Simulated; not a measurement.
A series of calculations on GeH$_{3}$OCl$_{3}$

### Relaxation

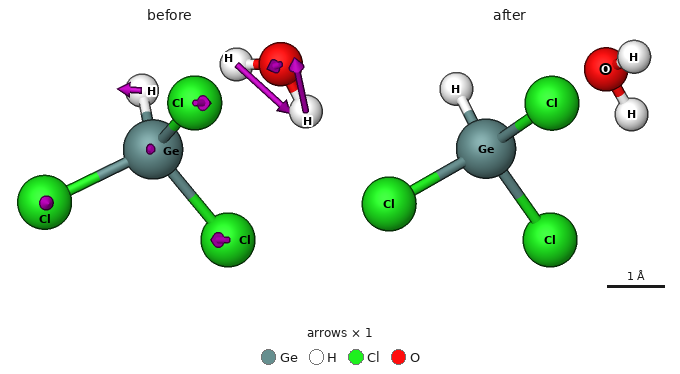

The structure of GeH$_{3}$OCl$_{3}$ before (left) and after (right) a relaxation, at one scale. The purple arrows give the displacements, at their true length.

A ball-and-stick model, seen from a free direction.

The run was meant to prepare an end point of a later path (reaction) calculation, from a guessed geometry; whether the relaxed structure still is that end point isn't judged here.

Method: RKS B3LYP-D4/def2-SVP. Settings: no spin polarisation; force threshold 0.03 eV/Å; at most 50 steps.

Summarise the run.

Answer. The energy falls by 5.46 kcal/mol in 18 accepted moves (22 points after the start). The largest force component goes from 0.86 to 0.012 eV/Å. The line search rejected the trial steps at points 9, 14, 19, 21 of the run, counted from 0. The largest move after the best rigid fit is that of an H atom, 1.31 Å. By element the largest moves are H 1.31 Å, Cl 0.53 Å, O 0.36 Å, Ge 0.20 Å. Near-neighbour distances that change, for instance: Ge–O 2.971 → 2.855 Å, Cl–Ge 2.142 → 2.169 Å, Ge–H 1.543 → 1.522 Å, H–O 0.985 → 0.969 Å. Among the angles between lasting bonds that change: H–Ge–Cl 110.2° → 114.4°, Cl–Ge–Cl 107.5° → 105.1°. The run took 39 s on 4 threads of Arm Neoverse V2, with other jobs on the host, peak memory 0.31 GiB.

### Relaxation

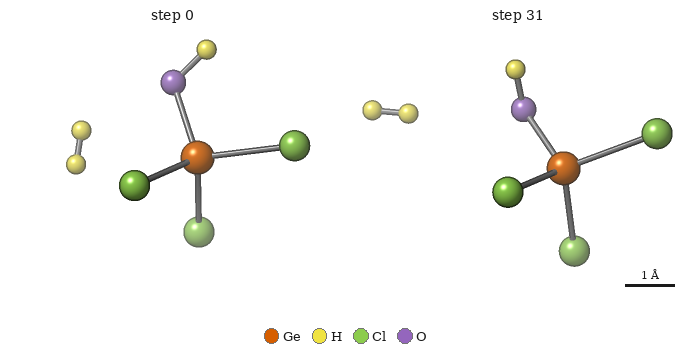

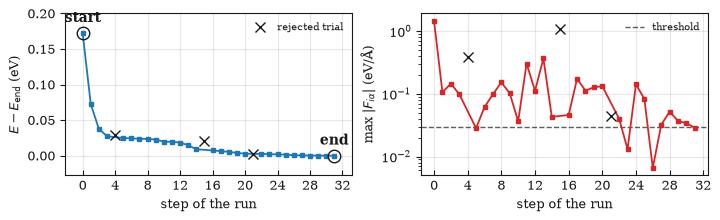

First and last geometry of a relaxation of GeH3OCl3, with the history of the run. Style: ball-and-stick. Shown at a tilt.

The run was meant to prepare an end point of a later path (reaction) calculation, from a guessed geometry; whether the relaxed structure still is that end point isn't judged here.

These are results of RKS B3LYP-D4/def2-SVP, not measurements. (no spin polarisation; force threshold 0.03 eV/Å; at most 50 steps)

Question: What do the curves and the structures tell?

Answer: It converged. The atom that moves furthest after the best rigid fit is an H atom (1.63 Å). Largest moves by element: H 1.63 Å, Cl 0.84 Å, O 0.58 Å, Ge 0.51 Å. Among the contacts that change: H–H 0.717 → 0.761 Å, Cl–Ge 2.140 → 2.149 Å. Among the angles between lasting bonds that change: Cl–Ge–O 111.2° → 105.9°, Cl–Ge–O 107.5° → 110.7°. Among other motions, groups turn about Ge–O by about 60°. The energy falls by 0.172 eV in 28 accepted moves (31 points after the start). The largest force component goes from 1.5 to 0.029 eV/Å. The line search rejected the trial steps at points 4, 15, 21 of the run, counted from 0. The forces were under the threshold at step 5 (counted from 0), but the run went on from there.

Limits of the set-up: the start holds two separate molecules, 2.2 Å apart at their closest, whose relative position is a soft coordinate.

### Path

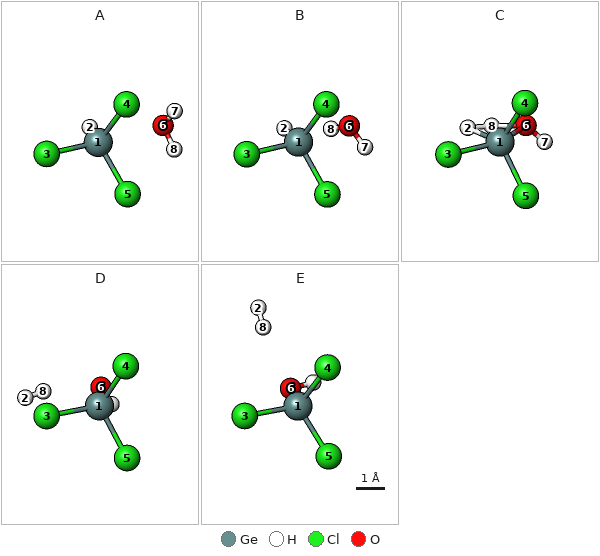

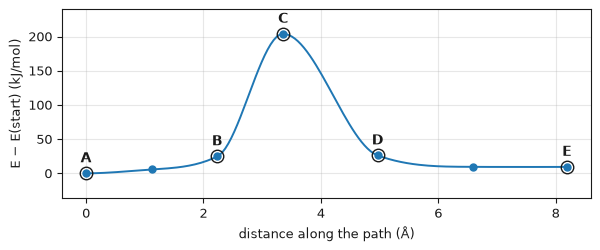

A search for the minimum-energy path of GeH$_{3}$OCl$_{3}$, made up at the start of GeHCl3 and H2O by the nudged elastic band. Images are numbered from 0 (start) to 6 (end). Frames A to E are images 0, 2, 3, 4, 6. The picture is a ball-and-stick view, seen from a free direction.

Computed with an electronic-structure code, RKS B3LYP-D4/def2-SVP. Run with 5 movable images; climbing image; force threshold 0.03 eV/Å; iteration limit 60; starting path through a guess of the saddle point.

Question: Describe the mechanism and the energy profile.

Answer: The highest point, image 3, lies 203.9 kJ/mol above the start and 194.5 kJ/mol above the end; the end is at +9.4 kJ/mol relative to the start. Breaking: Ge1–H2 (1.52 → 1.90 at the top → 4.56 Å), O6–H8 (0.97 → 1.28 at the top → 2.51 Å). Forming: Ge1–O6 (2.85 → 1.96 at the top → 1.76 Å), H2–H8 (3.19 → 0.99 at the top → 0.76 Å). The band converged in 33 iterations. The largest component of the band force went from 64 to 0.03 eV/Å. The climbing image converged on the top of the path. Its vibrational analysis gives 2 imaginary modes over 30i cm⁻¹, so it isn't confirmed as a transition state.

Limits of the set-up: the start holds two separate molecules, 2.7 Å apart at their closest, whose relative position is a soft coordinate.

The run took 4.2 min on 4 threads of Arm Neoverse V2 (shared host), peak memory 0.32 GiB.
